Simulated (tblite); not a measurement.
## Run report: SnNH4Cl, energy and gradient calculation

SnNH4Cl, SMILES [NH2][SnH2][Cl], computed with IPEA1-xTB, R-SCC (tblite 0.8.0).

The geometry comes from this level: PBE0-D4/def2-TZVP.

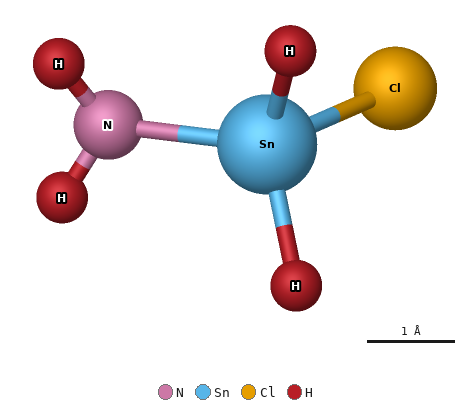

Fig. 1: The input geometry (ball-and-stick view, seen at a tilt). Sticks mark near contacts. Bond lengths as drawn: Cl–Sn 2.34 Å, H–N 1.01 Å, H–Sn 1.70 Å and N–Sn 2.00 Å.

Input (run.py):
```python
"""IPEA1-xTB energy and gradient with ASE"""
import json
import numpy as np
from ase.io import read
from tblite.ase import TBLite
from ase.units import Debye

system = read("geom.xyz")
start = system.get_positions()

system.calc = TBLite(method="IPEA1-xTB", charge=0, accuracy=0.3)
print(f"Potential energy: {system.get_potential_energy():.6f} eV")
print(f"Dipole: {np.linalg.norm(system.get_dipole_moment()) / Debye:.4f} D")
for a, q in zip(system, system.get_charges()):
    print(f"{a.symbol}{a.index + 1} {q:+.4f}")
print("Forces (eV/angstrom):")
for a, F in zip(system, system.get_forces()):
    print(f"{a.symbol:<2} {F[0]:11.6f} {F[1]:11.6f} {F[2]:11.6f}")
json.dump(dict(energy=system.get_potential_energy(), forces=system.get_forces().tolist(), dipole=system.get_dipole_moment().tolist(), charges=system.get_charges().tolist(),
               symbols=system.get_chemical_symbols(), start=start.tolist(), final=system.positions.tolist()), open("results.json", "w"))
```

File geom.xyz:
```
7

N     -0.972800    -0.020100    -0.835200
Sn     0.562300     0.041400     0.449100
Cl     0.846400    -2.133500     1.251000
H     -1.803500     0.485500    -0.566500
H     -0.756400     0.165200    -1.803000
H      0.172800     0.976800     1.814600
H      2.012400     0.416800    -0.355700
```

Run on 1 thread of Intel Xeon @ 2.50GHz (Skylake/Cascade Lake), 189 GiB of memory available, shared host.

Run as:
```bash
python run.py
```

Output:
```
------------------------------------------------------------
  cycle        total energy    energy error   density error
------------------------------------------------------------
      1     -12.67432213097  -1.2752718E+01   4.6128622E-01
      2     -12.86012188908  -1.8579976E-01   1.7496011E-01
      3     -12.88066998482  -2.0548096E-02   1.4588194E-01
      4     -12.89678301660  -1.6113032E-02   1.2871003E-02
      5     -12.89716652754  -3.8351094E-04   3.2024098E-03
      6     -12.89717390409  -7.3765429E-06   2.1611331E-03
      7     -12.89719116362  -1.7259536E-05   3.4812374E-04
      8     -12.89719132231  -1.5868937E-07   7.6343845E-05
      9     -12.89719133415  -1.1837141E-08   2.6590941E-05
     10     -12.89719133614  -1.9937829E-09   2.0299030E-06
------------------------------------------------------------

 total:                                   0.005 sec
Potential energy: -350.950452 eV
Dipole: 5.3946 D
N1 -0.3614
Sn2 +0.1147
Cl3 -0.1622
H4 +0.1634
H5 +0.1634
H6 +0.0411
H7 +0.0411
Forces (eV/angstrom):
N    -0.461950   -0.650316   -0.221074
Sn    1.788055    1.425966    1.147650
Cl   -0.128893    0.209739   -0.163445
H    -0.251199    0.211218   -0.096644
H    -0.088756    0.161739   -0.290598
H     0.384046   -0.926439   -1.146245
H    -1.241303   -0.431906    0.770356
```

Key numbers:

| quantity | value |
| --- | --- |
| outcome | converged |
| total energy | −12.897191 hartree |
| largest force | 2.559 eV/Å |
| dipole moment | 5.39 D |
| wall time | 1.2 s |
| peak memory | 0.11 GiB |

Settings chosen away from the usual ones: accuracy.
